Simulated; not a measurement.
# GaH$_{2}$SF$_{3}$: one change and its effect

System: GaH$_{2}$SF$_{3}$, SMILES [F][Ga-]([F])([F])[SH2+].
Method of run 1: RKS PBE0-D4/def2-TZVPP.

The geometry comes from this level: PBE0-D4/def2-TZVP. Text and figures count atoms from 1; the logs count them from 0 in places.

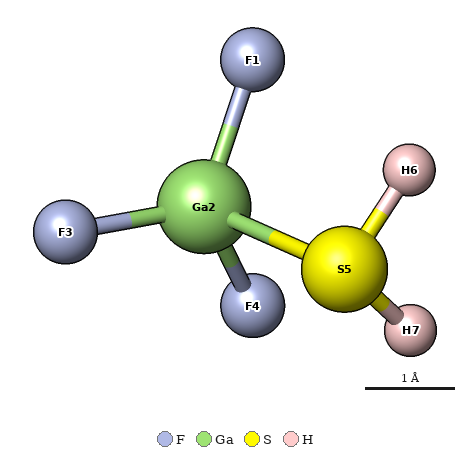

The input geometry (ball-and-stick view, seen at a tilt; atoms are numbered from 1 in the order of the input). Sticks mark near contacts.

Input file, run 1:
```yaml
crystal:
  periodic: [false, false, false]
  atoms:
    - {symbol: F, position_ang: [-0.744502, -0.993379, 1.556105]}
    - {symbol: Ga, position_ang: [0.379104, -0.909594, 0.213450]}
    - {symbol: F, position_ang: [2.079529, -1.075653, 0.563846]}
    - {symbol: F, position_ang: [-0.196730, -1.483877, -1.339170]}
    - {symbol: S, position_ang: [0.121189, 1.520657, -0.246888]}
    - {symbol: H, position_ang: [-0.959543, 1.598548, 0.552295]}
    - {symbol: H, position_ang: [-0.617748, 1.275097, -1.345238]}
basis:
  gaussian: {orbitals: def2-TZVPP}
hamiltonian: {xc: pbe0, dispersion: d4}
output: {orbitals: {seedname: orbitals}}
```

Hardware: 4 CPU threads, shared host.

Output (run 1):
```
Functional definition: PBE0
  parameter a = 0.25
  parameter kappa = 0.804
  parameter beta = 0.06672455060314922
  exchange = (1 - a)*pbe_x(kappa = kappa, mu = beta*pi^2/3) + a*exact_x
  correlation = pbe_c(beta = beta)
1314 factors; their error is unknown
mean field evaluation 1: about -71379.7556 eV, gradient 6.7e1 eV
mean field evaluation 2: about -71366.1514 eV, gradient 1.2e2 eV
mean field evaluation 4: about -71386.0078 eV, gradient 1.9e0 eV
mean field evaluation 8: about -71386.0127 eV, gradient 2.5e-2 eV
mean field evaluation 16: about -71386.2390 eV, gradient 1.2e-4 eV
mean field -71386.23904477 eV, -2623.3958975647 hartree, gradient 6.9e-6 eV, S^2 0.000000; 0 other end points of the search recorded, 0 dependent functions left out
reference -71386.23907210 eV, -2623.3958985690 hartree; 38, 38 occupied and 173, 173 virtual orbitals, 1314 factors
Total energy: -71386.36942508 eV, -2623.4006889526 hartree
```

Run 2 used a changed input.

The two runs side by side:

| quantity | run 1 | run 2 |
| --- | --- | --- |
| outcome | converged | converged |
| total energy (hartree) | −2623.400689 | −2622.635317 |
| HOMO (eV) | −9.96 | −9.85 |
| LUMO (eV) | −1.22 | −0.75 |
| basis functions | 211 | 102 |
| wall time (shared host) | 3.7 s | 1.9 s |

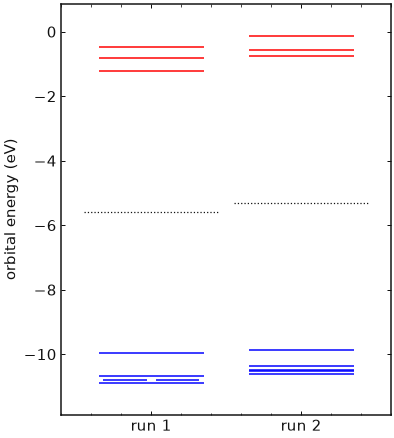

The five highest filled and three lowest empty orbital energies of the two runs; the dotted lines part filled from empty levels. The HOMO–LUMO gap is 8.74 eV in run 1 and 9.10 eV in run 2.

Which change of the input explains these differences?

The change (lines with − go, lines with + come):
```diff
-  gaussian: {orbitals: def2-TZVPP}
+  gaussian: {orbitals: def2-SVP}
```

The total energy of run 2 is 480.3 kcal/mol higher, which measures the change of settings and not a stability. The HOMO goes from −9.96 to −9.85 eV. The LUMO goes from −1.22 to −0.75 eV. The basis functions go from 211 to 102.

Output (run 2):
```
Functional definition: PBE0
  parameter a = 0.25
  parameter kappa = 0.804
  parameter beta = 0.06672455060314922
  exchange = (1 - a)*pbe_x(kappa = kappa, mu = beta*pi^2/3) + a*exact_x
  correlation = pbe_c(beta = beta)
961 factors; integrals over basis functions are off by at most 9.8e-4 eV
mean field evaluation 1: about -71359.6942 eV, gradient 6.0e1 eV
mean field evaluation 2: about -71349.4620 eV, gradient 1.0e2 eV
mean field evaluation 4: about -71365.3196 eV, gradient 1.6e0 eV
mean field evaluation 8: about -71365.4122 eV, gradient 9.8e-2 eV
mean field evaluation 16: about -71365.4122 eV, gradient 7.7e-5 eV
mean field -71365.41221916 eV, -2622.6305258402 hartree, gradient 1.3e-5 eV, S^2 0.000000; 0 other end points of the search recorded, 0 dependent functions left out
reference -71365.41224942 eV, -2622.6305269523 hartree; 38, 38 occupied and 64, 64 virtual orbitals, 961 factors
Total energy: -71365.54260239 eV, -2622.6353173358 hartree
```
